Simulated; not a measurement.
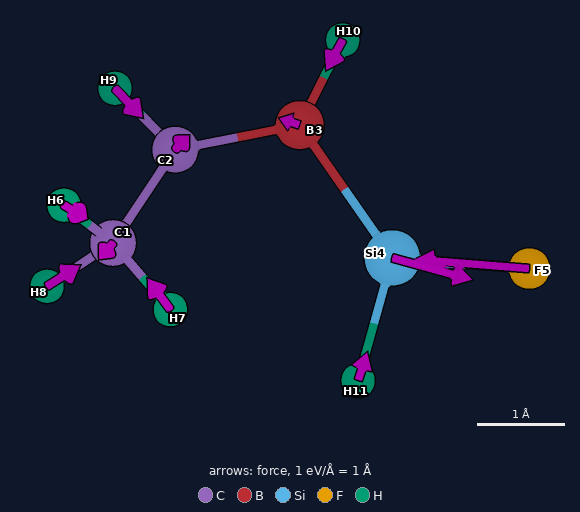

Starting geometry of C$_{2}$H$_{6}$BFSi with the computed forces as purple arrows. The picture is a ball-and-stick view, seen at a tilt.

The start comes from PBE-D4/def2-SVP.

Method: RKS PBE0-D4/def2-TZVP.

The input:
```yaml
crystal:
  periodic: [false, false, false]
  atoms:
    - {symbol: C, position_ang: [-0.770192, -0.937963, 0.977174]}
    - {symbol: C, position_ang: [0.114214, 0.266511, 1.024725]}
    - {symbol: B, position_ang: [0.991242, 0.881286, 0.001136]}
    - {symbol: Si, position_ang: [0.487108, 0.387301, -1.766759]}
    - {symbol: F, position_ang: [1.037190, 1.106887, -3.132441]}
    - {symbol: H, position_ang: [-0.372314, -1.723841, 1.660127]}
    - {symbol: H, position_ang: [-0.844722, -1.407429, -0.025284]}
    - {symbol: H, position_ang: [-1.796758, -0.723019, 1.349093]}
    - {symbol: H, position_ang: [0.103648, 0.755787, 2.022066]}
    - {symbol: H, position_ang: [1.786484, 1.784586, 0.168356]}
    - {symbol: H, position_ang: [-0.670400, -0.446906, -2.257592]}
basis:
  gaussian: {orbitals: def2-TZVP}
hamiltonian: {xc: pbe0, dispersion: d4}
relax: {f_tol: 0.005, max_steps: 150}
```

Command:
```bash
dft run in.yaml --threads 4 --pin off --events-out ev --progress --plain --max-ram 10444MiB
```

> What follows when this structure is relaxed?

It isn't relaxed: the largest force vector, on F5, is 1.40 eV/Å. The final displacements have little in common with the starting forces (cosine between the two patterns 0.21). The largest move after the best rigid fit is that of F5, 0.82 Å. Largest moves by element: F 0.82 Å, H 0.60 Å, B 0.46 Å, Si 0.24 Å, C 0.24 Å. Some distances before and after: C2–Si4 2.819 → 2.355 Å, Si4–F5 1.639 → 1.599 Å, Si4–H11 1.509 → 1.478 Å, B3–Si4 1.904 → 1.876 Å. Among the angles between lasting bonds that change: C2–B3–Si4 112.2° → 88.7°, Si4–B3–H10 119.6° → 124.3°, B3–Si4–F5 124.8° → 120.7°. The energy falls by 0.105 eV in 19 accepted moves (21 points after the start). The largest force component goes from 1.2 to 0.0049 eV/Å. The line search rejected the trial steps at points 7, 11 of the run, counted from 0. Cost: 75 s on 4 threads of Arm Neoverse V1, with other jobs on the host.
